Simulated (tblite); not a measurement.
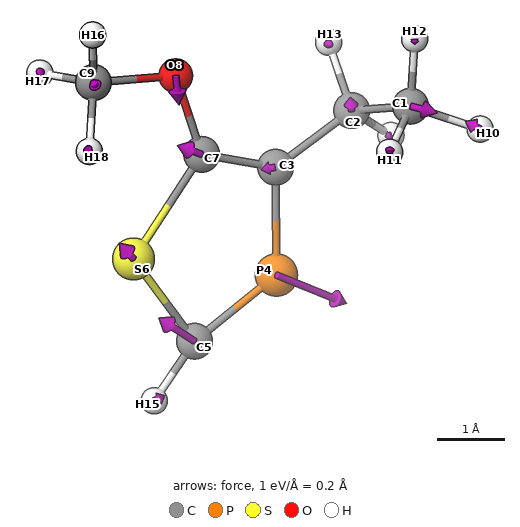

Starting geometry of C$_{6}$H$_{9}$OPS with the computed forces as purple arrows. Style: ball-and-stick. Shown at a tilt.

Theory: GFN2-xTB geometry optimisation, gas phase (tblite). 

Q: What follows when this structure is relaxed?

A: It isn't relaxed: the largest force vector, on the P atom, is 7.01 eV/Å. The final displacements have little in common with the starting forces (cosine between the two patterns 0.27). After 103 geometry steps the energy has fallen by 59.0 kcal/mol. An H atom moves most after the best rigid fit: 0.91 Å. Largest moves by element: H 0.91 Å, P 0.33 Å, C 0.25 Å, O 0.24 Å, S 0.07 Å. Some distances before and after: P–S 2.562 → 2.936 Å, C–S 1.889 → 1.738 Å, C–S 1.828 → 1.717 Å, C–O 1.415 → 1.349 Å. Bond angles that change, for instance: P–C–H 159.3° → 125.4°, C–P–C 119.2° → 93.8°, P–C–S 95.2° → 118.5°. Among other motions, torsion angles change about C–C by about 65°, C–O by about 25°.
